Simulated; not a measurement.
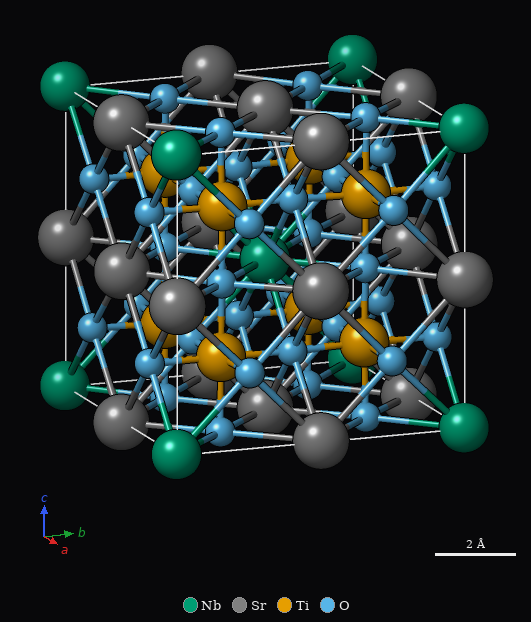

The starting structure (ball-and-stick view of the cell of the calculation, seen slightly off an axis). An atom can appear more than once, as a periodic image.

## Run report: Nb2Sr6Ti8O24, geometry relaxation (part 1 of 2)

Nb2Sr6Ti8O24 (defect cell, 40 atoms in the cell), computed with DFT, PBEsol, PAW, plane waves.

Input:
```yaml
crystal:
  lattice:
    - [7.782821, 0.000000, 0.000000]
    - [0.000000, 7.782821, 0.000000]
    - [0.000000, 0.000000, 7.782821]
  atoms:
    - { symbol: Nb, position: [0.998829, 0.997389, 0.003451] }
    - { symbol: Nb, position: [0.503452, 0.497381, 0.497273] }
    - { symbol: Sr, position: [0.997411, 0.001496, 0.497442] }
    - { symbol: Sr, position: [0.997382, 0.500657, 0.003233] }
    - { symbol: Sr, position: [0.999826, 0.499805, 0.504567] }
    - { symbol: Sr, position: [0.497901, 0.000097, 0.995188] }
    - { symbol: Sr, position: [0.499436, 0.001885, 0.499976] }
    - { symbol: Sr, position: [0.501181, 0.499630, 0.998170] }
    - { symbol: Ti, position: [0.253779, 0.247870, 0.246450] }
    - { symbol: Ti, position: [0.249971, 0.247971, 0.750043] }
    - { symbol: Ti, position: [0.252540, 0.747792, 0.248285] }
    - { symbol: Ti, position: [0.256361, 0.750280, 0.750581] }
    - { symbol: Ti, position: [0.749120, 0.248870, 0.249279] }
    - { symbol: Ti, position: [0.748341, 0.253364, 0.752355] }
    - { symbol: Ti, position: [0.749077, 0.746983, 0.253963] }
    - { symbol: Ti, position: [0.752107, 0.751954, 0.749482] }
    - { symbol: O, position: [0.250374, 0.247375, 0.998309] }
    - { symbol: O, position: [0.247948, 0.248817, 0.500904] }
    - { symbol: O, position: [0.253339, 0.743252, 0.997771] }
    - { symbol: O, position: [0.246302, 0.748906, 0.502348] }
    - { symbol: O, position: [0.752328, 0.245898, 0.999994] }
    - { symbol: O, position: [0.754127, 0.249952, 0.496312] }
    - { symbol: O, position: [0.751436, 0.751812, 0.004373] }
    - { symbol: O, position: [0.749779, 0.750451, 0.502534] }
    - { symbol: O, position: [0.998856, 0.252536, 0.252842] }
    - { symbol: O, position: [0.997119, 0.251711, 0.750837] }
    - { symbol: O, position: [0.000131, 0.747255, 0.249013] }
    - { symbol: O, position: [0.003992, 0.750999, 0.752338] }
    - { symbol: O, position: [0.501270, 0.246418, 0.251770] }
    - { symbol: O, position: [0.499684, 0.249661, 0.746885] }
    - { symbol: O, position: [0.502976, 0.747959, 0.250219] }
    - { symbol: O, position: [0.499535, 0.749947, 0.748675] }
    - { symbol: O, position: [0.247514, 0.995827, 0.254106] }
    - { symbol: O, position: [0.248514, 0.001432, 0.750743] }
    - { symbol: O, position: [0.251565, 0.502738, 0.250068] }
    - { symbol: O, position: [0.253677, 0.497131, 0.748502] }
    - { symbol: O, position: [0.749056, 0.000359, 0.249433] }
    - { symbol: O, position: [0.749483, 0.999063, 0.754155] }
    - { symbol: O, position: [0.752059, 0.495007, 0.247204] }
    - { symbol: O, position: [0.748727, 0.498800, 0.754025] }
  symmetry: { detect: false }
kpoints:
  mp_grid: { grid: [1, 1, 1], shift: [0.25, 0.25, 0.25] }
hamiltonian:
  xc: pbesol
scf:
  occupations: { method: fermi_dirac, width: 0.01 }
relax:
  f_tol: 0.03
  max_steps: 80
  escape_saddle: false
  adjacent_minimum: "off"
output:
  forces: true
  eigenvalues: true
  populations: true
```

Launched with:
```bash
dft run in.yaml --threads 4 --pin off --max-ram 42750MiB --runs-dir r --events-out ev --progress --plain --backend cuda --devices 0, --max-vram 37GiB
```

Output:
```
Pseudopotentials: kind: paw
Functional definition: PBEsol
  exchange = pbesol_x
  correlation = pbesol_c
Crystal: 40 atoms, lattice volume = 471.423 Å³
Basis set: ecut = 420 eV, 9171 PW (Γ), exchange–correlation on 108×108×108 points (8 copies of the dense FFT grid, shifted against one another)
Bands: 203, of which v1, the nominal top of the filled ones, is band 163 counted from 1 (162 counted from 0)
Symmetry: 1 space group operations
k-points: 1
Non-local potential: Nb, projectors of the file, l = 0: 3, l = 1: 2, l = 2: 2, l = 3: 1
Non-local potential: Sr, projectors of the file, l = 0: 3, l = 1: 2, l = 2: 2
Non-local potential: Ti, projectors of the file, l = 0: 3, l = 1: 2, l = 2: 3, l = 3: 1
Non-local potential: O, projectors of the file, l = 0: 2, l = 1: 2, l = 2: 1
PAW form: soft (Blöchl's): semilocal exchange-correlation on the pseudo side does not see the compensation charge
PAW frozen core: Nb, regenerated for the run's functional, and the local potential with it (the file was generated under x = pbe(κ = 0.804, μ = 0.2195149727645171), c = pbe(β = 0.06672455060314922))
PAW frozen core: Sr, regenerated for the run's functional, and the local potential with it (the file was generated under x = pbe(κ = 0.804, μ = 0.2195149727645171), c = pbe(β = 0.06672455060314922))
PAW frozen core: Ti, regenerated for the run's functional, and the local potential with it (the file was generated under x = pbe(κ = 0.804, μ = 0.2195149727645171), c = pbe(β = 0.06672455060314922))
PAW frozen core: O, regenerated for the run's functional, and the local potential with it (the file was generated under x = pbe(κ = 0.804, μ = 0.2195149727645171), c = pbe(β = 0.06672455060314922))
PAW one-centre angular grid: Nb, 590 points (default); XC on 64 Gauss nodes
PAW one-centre angular grid: Sr, 110 points (default); XC on 64 Gauss nodes
PAW one-centre angular grid: Ti, 590 points (default); XC on 64 Gauss nodes
PAW one-centre angular grid: O, 110 points (default); XC on 64 Gauss nodes
Initial density: superposition of atomic densities (neutral atoms: chi_scale 0, normalization atom), corrected by the library's trained network
Initial wavefunctions: pseudopotential atomic-orbital guess
Functional: x = pbesol(κ = 0.804, μ = 0.12345679012345678), c = pbesol(β = 0.046)
SCF iter   1: F=—  HF=-63248.539933 eV  |F-HF|=—  |Δ(HF+E_count)|=         —  Δρ=2.58e-2  dr2=3.83e0  ethr=1.77e-3  ⟨swp⟩=7.0  Hψ=907  notcnv=0  defer=2
preconditioner: auto → Resta (q_TF=auto, 2.566 Å⁻¹)  ε∞=6.5  [insulator: Δε(μ)=0.158 eV  Ē_g=11.113 eV  σ=0.010 eV  W_gap=1.00  n_scr=146 (ndim 8)  ℏωp=26.2 eV  f_vac=0.000  D(μ)=0.18/eV (n_scr^D=0)  ε∞_Penn≈6.5]
SCF iter   2: F=—  HF=-63248.067250 eV  |F-HF|=—  |Δ(HF+E_count)|=   4.73e-1  Δρ=9.30e-3  dr2=5.17e-1  ethr=1.17e-3  ⟨swp⟩=2.0  Hψ=245  notcnv=0  defer=27
SCF iter   3: F=—  HF=-63248.018966 eV  |F-HF|=—  |Δ(HF+E_count)|=   4.83e-2  Δρ=3.07e-3  dr2=2.78e-2  ethr=1.59e-4  ⟨swp⟩=2.0  Hψ=234  notcnv=0  defer=27
SCF iter   4: F=—  HF=-63248.018992 eV  |F-HF|=—  |Δ(HF+E_count)|=   2.63e-5  Δρ=1.54e-3  dr2=1.31e-2  ethr=8.54e-6  ⟨swp⟩=2.0  Hψ=192  notcnv=0  defer=27
SCF iter   5: F=—  HF=-63248.017476 eV  |F-HF|=—  |Δ(HF+E_count)|=   1.52e-3  Δρ=1.42e-3  dr2=6.25e-3  ethr=4.01e-6  ⟨swp⟩=2.0  Hψ=371  notcnv=0  defer=27
SCF iter   6: F=—  HF=-63248.016938 eV  |F-HF|=—  |Δ(HF+E_count)|=   5.38e-4  Δρ=4.15e-4  dr2=5.30e-4  ethr=1.92e-6  ⟨swp⟩=2.0  Hψ=329  notcnv=0  defer=27
SCF iter   7: F=—  HF=-63248.016930 eV  |F-HF|=—  |Δ(HF+E_count)|=   8.53e-6  Δρ=2.15e-4  dr2=1.40e-4  ethr=1.63e-7  ⟨swp⟩=2.0  Hψ=328  notcnv=0  defer=27
SCF iter   8: F=—  HF=-63248.016925 eV  |F-HF|=—  |Δ(HF+E_count)|=   4.76e-6  Δρ=8.36e-5  dr2=2.25e-5  ethr=4.30e-8  ⟨swp⟩=2.0  Hψ=297  notcnv=0  defer=27
SCF iter   9: F=-63248.016924 eV  HF=-63248.016925 eV  |F-HF|=1.65e-6  |Δ(HF+E_count)|=   3.07e-7  Δρ=2.87e-5  dr2=4.21e-6  ethr=6.90e-9  ⟨swp⟩=11.0  Hψ=864  notcnv=0
SCF 1 converged in 9 iterations: F = -63248.016924 eV  dr2 = 4.21e-6
  greatest PAW one-centre occupation: 0.999 electrons in one spin orbital (limit 2), on the Ti atom at site 15 (counted from 0), in its partial waves of l = 0
relax step   1: F+E_penalty+E_count = -63248.01692377 eV  Δ(F+E_penalty+E_count) = +0.000e0 eV  max|allowed force component| = 7.804e-1 eV/Å  Δτ_max = 0.0000 Å  (9 SCF iters, dr2 threshold 2.25e-5 eV, accepted)
Initial density: handed on by an earlier stage of this run
Initial wavefunctions: those handed on with the density
iter 1 solved again at ethr=1.32e-3 eV; its pass at ethr=3.10e-3 eV (dr2=4.32e0 eV) is discarded
SCF iter   1: F=—  HF=-63248.816599 eV  |F-HF|=—  |Δ(HF+E_count)|=         —  Δρ=2.03e-2  dr2=4.32e0  ethr=1.32e-3  ⟨swp⟩=1.0  Hψ=675  notcnv=0  defer=27
preconditioner: auto → Resta (q_TF=auto, 2.566 Å⁻¹)  ε∞=6.4  [insulator: Δε(μ)=0.135 eV  Ē_g=11.249 eV  σ=0.010 eV  W_gap=1.00  n_scr=146 (ndim 8)  ℏωp=26.2 eV  f_vac=0.000  D(μ)=0.47/eV (n_scr^D=0)  ε∞_Penn≈6.4]
SCF iter   2: F=—  HF=-63248.578891 eV  |F-HF|=—  |Δ(HF+E_count)|=   2.38e-1  Δρ=9.18e-3  dr2=8.41e-1  ethr=1.32e-3  ⟨swp⟩=2.0  Hψ=190  notcnv=0  defer=27
SCF iter   3: F=—  HF=-63248.512477 eV  |F-HF|=—  |Δ(HF+E_count)|=   6.64e-2  Δρ=4.57e-3  dr2=8.07e-2  ethr=2.58e-4  ⟨swp⟩=2.0  Hψ=192  notcnv=0  defer=27
SCF iter   4: F=—  HF=-63248.514966 eV  |F-HF|=—  |Δ(HF+E_count)|=   2.49e-3  Δρ=4.33e-3  dr2=7.91e-2  ethr=2.47e-5  ⟨swp⟩=3.0  Hψ=323  notcnv=0  defer=27
SCF iter   5: F=—  HF=-63248.510484 eV  |F-HF|=—  |Δ(HF+E_count)|=   4.48e-3  Δρ=1.89e-3  dr2=1.06e-2  ethr=2.43e-5  ⟨swp⟩=2.0  Hψ=308  notcnv=0  defer=27
SCF iter   6: F=—  HF=-63248.505593 eV  |F-HF|=—  |Δ(HF+E_count)|=   4.89e-3  Δρ=9.18e-4  dr2=3.96e-3  ethr=3.27e-6  ⟨swp⟩=2.0  Hψ=204  notcnv=0  defer=27
SCF iter   7: F=—  HF=-63248.505567 eV  |F-HF|=—  |Δ(HF+E_count)|=   2.63e-5  Δρ=6.06e-4  dr2=1.13e-3  ethr=1.22e-6  ⟨swp⟩=2.0  Hψ=177  notcnv=0  defer=27
SCF iter   8: F=—  HF=-63248.505503 eV  |F-HF|=—  |Δ(HF+E_count)|=   6.33e-5  Δρ=3.61e-4  dr2=6.21e-4  ethr=3.45e-7  ⟨swp⟩=1.0  Hψ=176  notcnv=0  defer=27
relax step   2: F+E_penalty+E_count = -63248.50548080 eV  Δ(F+E_penalty+E_count) = -4.886e-1 eV  max|allowed force component| = 6.020e-1 eV/Å  Δτ_max = 0.1372 Å  (10 SCF iters, dr2 threshold 3.81e-5 eV, accepted)
preconditioner: auto → Resta (q_TF=auto, 2.566 Å⁻¹)  ε∞=6.4  [insulator: Δε(μ)=0.106 eV  Ē_g=11.273 eV  σ=0.010 eV  W_gap=0.99  n_scr=146 (ndim 8)  ℏωp=26.2 eV  f_vac=0.000  D(μ)=2.07/eV (n_scr^D=6)  ε∞_Penn≈6.4]
relax step   3: F+E_penalty+E_count = -63248.95855772 eV  Δ(F+E_penalty+E_count) = -4.531e-1 eV  max|allowed force component| = 1.237e0 eV/Å  Δτ_max = 0.1516 Å  (7 SCF iters, dr2 threshold 2.26e-5 eV, accepted)
eigensolver tolerance schedule calibrated: the retry pair's looser diagonalisation under-reported the residual by θ = 0.13 (0.18/decade); ethr = c·dr2/N_el runs at the constant in force after the calibration composes with the one it found (an armed cap, an earlier calibration), c = 3.1e-2
preconditioner: auto → Resta (q_TF=auto, 2.566 Å⁻¹)  ε∞=6.3  [insulator: Δε(μ)=0.197 eV  Ē_g=11.330 eV  σ=0.010 eV  W_gap=1.00  n_scr=146 (ndim 8)  ℏωp=26.2 eV  f_vac=0.000  D(μ)=0.02/eV (n_scr^D=0)  ε∞_Penn≈6.3]
relax step   4: F+E_penalty+E_count = -63249.87628773 eV  Δ(F+E_penalty+E_count) = -9.177e-1 eV  max|allowed force component| = 1.631e0 eV/Å  Δτ_max = 0.1962 Å  (7 SCF iters, dr2 threshold 1.00e-4 eV, accepted)
preconditioner: auto → Resta (q_TF=auto, 2.566 Å⁻¹)  ε∞=6.2  [insulator: Δε(μ)=0.145 eV  Ē_g=11.435 eV  σ=0.010 eV  W_gap=1.00  n_scr=146 (ndim 8)  ℏωp=26.2 eV  f_vac=0.000  D(μ)=0.28/eV (n_scr^D=0)  ε∞_Penn≈6.2]
relax step   5: F+E_penalty+E_count = -63251.06242372 eV  Δ(F+E_penalty+E_count) = -1.186e0 eV  max|allowed force component| = 1.232e0 eV/Å  Δτ_max = 0.1939 Å  (8 SCF iters, dr2 threshold 1.00e-4 eV, accepted)
preconditioner: auto → Resta (q_TF=auto, 2.566 Å⁻¹)  ε∞=6.1  [insulator: Δε(μ)=0.073 eV  Ē_g=11.578 eV  σ=0.010 eV  W_gap=0.95  n_scr=146 (ndim 8)  ℏωp=26.2 eV  f_vac=0.002  D(μ)=10.18/eV (n_scr^D=56)  ε∞_Penn≈6.1]
relax step   6: F+E_penalty+E_count = -63252.12272497 eV  Δ(F+E_penalty+E_count) = -1.060e0 eV  max|allowed force component| = 1.064e0 eV/Å  Δτ_max = 0.1953 Å  (8 SCF iters, dr2 threshold 1.00e-4 eV, accepted)
preconditioner: auto → Resta (q_TF=auto, 2.566 Å⁻¹)  ε∞=6.1  [insulator: Δε(μ)=0.250 eV  Ē_g=11.634 eV  σ=0.010 eV  W_gap=1.00  n_scr=146 (ndim 8)  ℏωp=26.2 eV  f_vac=0.005  D(μ)=0.00/eV (n_scr^D=0)  ε∞_Penn≈6.1]
relax step   7: F+E_penalty+E_count = -63252.50585942 eV  Δ(F+E_penalty+E_count) = -3.831e-1 eV  max|allowed force component| = 9.074e-1 eV/Å  Δτ_max = 0.1772 Å  (8 SCF iters, dr2 threshold 1.00e-4 eV, accepted)
preconditioner: auto → Resta (q_TF=auto, 2.566 Å⁻¹)  ε∞=6.1  [insulator: Δε(μ)=0.053 eV  Ē_g=11.638 eV  σ=0.010 eV  W_gap=0.87  n_scr=146 (ndim 8)  ℏωp=26.2 eV  f_vac=0.004  D(μ)=24.42/eV (n_scr^D=250)  ε∞_Penn≈6.1]
relax step   8: F+E_penalty+E_count = -63252.67750931 eV  Δ(F+E_penalty+E_count) = -1.716e-1 eV  max|allowed force component| = 4.481e-1 eV/Å  Δτ_max = 0.0527 Å  (6 SCF iters, dr2 threshold 1.00e-4 eV, accepted)
preconditioner: auto → Resta (q_TF=auto, 2.566 Å⁻¹)  ε∞=6.1  [insulator: Δε(μ)=0.101 eV  Ē_g=11.636 eV  σ=0.010 eV  W_gap=0.99  n_scr=146 (ndim 8)  ℏωp=26.2 eV  f_vac=0.006  D(μ)=2.58/eV (n_scr^D=6)  ε∞_Penn≈6.1]
relax step   9: F+E_penalty+E_count = -63253.10369874 eV  Δ(F+E_penalty+E_count) = -4.262e-1 eV  max|allowed force component| = 5.964e-1 eV/Å  Δτ_max = 0.1967 Å  (7 SCF iters, dr2 threshold 4.89e-5 eV, accepted)
preconditioner: auto → Resta (q_TF=auto, 2.566 Å⁻¹)  ε∞=6.1  [insulator: Δε(μ)=0.208 eV  Ē_g=11.632 eV  σ=0.010 eV  W_gap=1.00  n_scr=146 (ndim 8)  ℏωp=26.2 eV  f_vac=0.008  D(μ)=0.01/eV (n_scr^D=0)  ε∞_Penn≈6.1]
relax step  10: F+E_penalty+E_count = -63253.38462347 eV  Δ(F+E_penalty+E_count) = -2.809e-1 eV  max|allowed force component| = 7.820e-1 eV/Å  Δτ_max = 0.1929 Å  (6 SCF iters, dr2 threshold 8.67e-5 eV, accepted)
preconditioner: auto → Resta (q_TF=auto, 2.566 Å⁻¹)  ε∞=6.1  [insulator: Δε(μ)=0.094 eV  Ē_g=11.600 eV  σ=0.010 eV  W_gap=0.98  n_scr=146 (ndim 8)  ℏωp=26.2 eV  f_vac=0.008  D(μ)=3.64/eV (n_scr^D=18)  ε∞_Penn≈6.1]
relax step  11: F+E_penalty+E_count = -63253.53489754 eV  Δ(F+E_penalty+E_count) = -1.503e-1 eV  max|allowed force component| = 5.682e-1 eV/Å  Δτ_max = 0.0693 Å  (6 SCF iters, dr2 threshold 1.00e-4 eV, accepted)
preconditioner: auto → Resta (q_TF=auto, 2.566 Å⁻¹)  ε∞=6.1  [insulator: Δε(μ)=0.144 eV  Ē_g=11.587 eV  σ=0.010 eV  W_gap=1.00  n_scr=146 (ndim 8)  ℏωp=26.2 eV  f_vac=0.011  D(μ)=0.30/eV (n_scr^D=0)  ε∞_Penn≈6.1]
relax step  12: F+E_penalty+E_count = -63253.64076719 eV  Δ(F+E_penalty+E_count) = -1.059e-1 eV  max|allowed force component| = 6.380e-1 eV/Å  Δτ_max = 0.2000 Å  (12 SCF iters, dr2 threshold 1.00e-4 eV, accepted)
preconditioner: auto → Resta (q_TF=auto, 2.566 Å⁻¹)  ε∞=6.1  [insulator: Δε(μ)=0.115 eV  Ē_g=11.579 eV  σ=0.010 eV  W_gap=0.99  n_scr=146 (ndim 8)  ℏωp=26.2 eV  f_vac=0.010  D(μ)=1.26/eV (n_scr^D=0)  ε∞_Penn≈6.1]
relax step  13: F+E_penalty+E_count = -63253.77570953 eV  Δ(F+E_penalty+E_count) = -1.349e-1 eV  max|allowed force component| = 3.615e-1 eV/Å  Δτ_max = 0.0378 Å  (6 SCF iters, dr2 threshold 1.00e-4 eV, accepted)
preconditioner: auto → Resta (q_TF=auto, 2.566 Å⁻¹)  ε∞=6.1  [insulator: Δε(μ)=0.080 eV  Ē_g=11.571 eV  σ=0.010 eV  W_gap=0.96  n_scr=146 (ndim 8)  ℏωp=26.2 eV  f_vac=0.009  D(μ)=7.07/eV (n_scr^D=32)  ε∞_Penn≈6.1]
relax step  14: F+E_penalty+E_count = -63254.03251820 eV  Δ(F+E_penalty+E_count) = -2.568e-1 eV  max|allowed force component| = 4.491e-1 eV/Å  Δτ_max = 0.2000 Å  (7 SCF iters, dr2 threshold 4.19e-5 eV, accepted)
preconditioner: auto → Resta (q_TF=auto, 2.566 Å⁻¹)  ε∞=6.1  [insulator: Δε(μ)=0.124 eV  Ē_g=11.538 eV  σ=0.010 eV  W_gap=1.00  n_scr=146 (ndim 8)  ℏωp=26.2 eV  f_vac=0.009  D(μ)=0.81/eV (n_scr^D=0)  ε∞_Penn≈6.1]
relax step  15: F+E_penalty+E_count = -63254.31522864 eV  Δ(F+E_penalty+E_count) = -2.827e-1 eV  max|allowed force component| = 4.456e-1 eV/Å  Δτ_max = 0.1950 Å  (7 SCF iters, dr2 threshold 6.47e-5 eV, accepted)
preconditioner: auto → Resta (q_TF=auto, 2.566 Å⁻¹)  ε∞=6.2  [insulator: Δε(μ)=0.166 eV  Ē_g=11.521 eV  σ=0.010 eV  W_gap=1.00  n_scr=146 (ndim 8)  ℏωp=26.2 eV  f_vac=0.009  D(μ)=0.11/eV (n_scr^D=0)  ε∞_Penn≈6.2]
relax step  16: F+E_penalty+E_count = -63254.55545376 eV  Δ(F+E_penalty+E_count) = -2.402e-1 eV  max|allowed force component| = 7.943e-1 eV/Å  Δτ_max = 0.1956 Å  (6 SCF iters, dr2 threshold 1.00e-4 eV, accepted)
preconditioner: auto → Resta (q_TF=auto, 2.566 Å⁻¹)  ε∞=6.2  [insulator: Δε(μ)=0.182 eV  Ē_g=11.513 eV  σ=0.010 eV  W_gap=1.00  n_scr=146 (ndim 8)  ℏωp=26.2 eV  f_vac=0.010  D(μ)=0.04/eV (n_scr^D=0)  ε∞_Penn≈6.2]
relax step  17: F+E_penalty+E_count = -63254.78268557 eV  Δ(F+E_penalty+E_count) = -2.272e-1 eV  max|allowed force component| = 5.481e-1 eV/Å  Δτ_max = 0.0883 Å  (9 SCF iters, dr2 threshold 1.00e-4 eV, accepted)
preconditioner: auto → Resta (q_TF=auto, 2.566 Å⁻¹)  ε∞=6.2  [insulator: Δε(μ)=0.234 eV  Ē_g=11.527 eV  σ=0.010 eV  W_gap=1.00  n_scr=146 (ndim 8)  ℏωp=26.2 eV  f_vac=0.011  D(μ)=0.00/eV (n_scr^D=0)  ε∞_Penn≈6.2]
relax step  18: F+E_penalty+E_count = -63254.96721099 eV  Δ(F+E_penalty+E_count) = -1.845e-1 eV  max|allowed force component| = 3.394e-1 eV/Å  Δτ_max = 0.2000 Å  (9 SCF iters, dr2 threshold 1.00e-4 eV, accepted)
preconditioner: auto → Resta (q_TF=auto, 2.566 Å⁻¹)  ε∞=6.1  [insulator: Δε(μ)=0.127 eV  Ē_g=11.532 eV  σ=0.010 eV  W_gap=1.00  n_scr=146 (ndim 8)  ℏωp=26.2 eV  f_vac=0.011  D(μ)=0.71/eV (n_scr^D=0)  ε∞_Penn≈6.1]
relax step  19: F+E_penalty+E_count = -63254.98065249 eV  Δ(F+E_penalty+E_count) = -1.344e-2 eV  max|allowed force component| = 6.367e-1 eV/Å  Δτ_max = 0.1715 Å  (9 SCF iters, dr2 threshold 4.41e-5 eV, accepted)
preconditioner: auto → LDOS  [insulator: Δε(μ)=0.104 eV  Ē_g=11.568 eV  σ=0.010 eV  W_gap=0.99  n_scr=146 (ndim 8)  ℏωp=26.2 eV  f_vac=0.013  D(μ)=2.19/eV (n_scr^D=6)  ε∞_Penn≈6.1  β→1.0]
preconditioner: auto → Resta (q_TF=auto, 2.566 Å⁻¹)  ε∞=6.1  [insulator: Δε(μ)=0.389 eV  Ē_g=11.579 eV  σ=0.010 eV  W_gap=1.00  n_scr=146 (ndim 8)  ℏωp=26.2 eV  f_vac=0.013  D(μ)=0.00/eV (n_scr^D=0)  ε∞_Penn≈6.1  β→0.5]
relax step  20: F+E_penalty+E_count = -63255.08127501 eV  Δ(F+E_penalty+E_count) = -1.006e-1 eV  max|allowed force component| = 5.624e-1 eV/Å  Δτ_max = 0.2000 Å  (10 SCF iters, dr2 threshold 1.00e-4 eV, accepted)
preconditioner: auto → Resta (q_TF=auto, 2.566 Å⁻¹)  ε∞=6.1  [insulator: Δε(μ)=0.179 eV  Ē_g=11.564 eV  σ=0.010 eV  W_gap=1.00  n_scr=146 (ndim 8)  ℏωp=26.2 eV  f_vac=0.013  D(μ)=0.05/eV (n_scr^D=0)  ε∞_Penn≈6.1]
relax step  21: F+E_penalty+E_count = -63255.17423503 eV  Δ(F+E_penalty+E_count) = -9.296e-2 eV  max|allowed force component| = 3.619e-1 eV/Å  Δτ_max = 0.0455 Å  (8 SCF iters, dr2 threshold 1.00e-4 eV, accepted)
preconditioner: auto → Resta (q_TF=auto, 2.566 Å⁻¹)  ε∞=6.1  [insulator: Δε(μ)=0.158 eV  Ē_g=11.581 eV  σ=0.010 eV  W_gap=1.00  n_scr=146 (ndim 8)  ℏωp=26.2 eV  f_vac=0.014  D(μ)=0.15/eV (n_scr^D=0)  ε∞_Penn≈6.1]
relax step  22: F+E_penalty+E_count = -63255.37050952 eV  Δ(F+E_penalty+E_count) = -1.963e-1 eV  max|allowed force component| = 3.899e-1 eV/Å  Δτ_max = 0.1937 Å  (9 SCF iters, dr2 threshold 5.42e-5 eV, accepted)
preconditioner: auto → Resta (q_TF=auto, 2.566 Å⁻¹)  ε∞=6.1  [insulator: Δε(μ)=0.168 eV  Ē_g=11.596 eV  σ=0.010 eV  W_gap=1.00  n_scr=146 (ndim 8)  ℏωp=26.2 eV  f_vac=0.014  D(μ)=0.09/eV (n_scr^D=0)  ε∞_Penn≈6.1]
relax step  23: F+E_penalty+E_count = -63255.53850837 eV  Δ(F+E_penalty+E_count) = -1.680e-1 eV  max|allowed force component| = 3.459e-1 eV/Å  Δτ_max = 0.1951 Å  (9 SCF iters, dr2 threshold 6.30e-5 eV, accepted)
preconditioner: auto → Resta (q_TF=auto, 2.566 Å⁻¹)  ε∞=6.1  [insulator: Δε(μ)=0.142 eV  Ē_g=11.602 eV  σ=0.010 eV  W_gap=1.00  n_scr=146 (ndim 8)  ℏωp=26.2 eV  f_vac=0.014  D(μ)=0.34/eV (n_scr^D=0)  ε∞_Penn≈6.1]
```
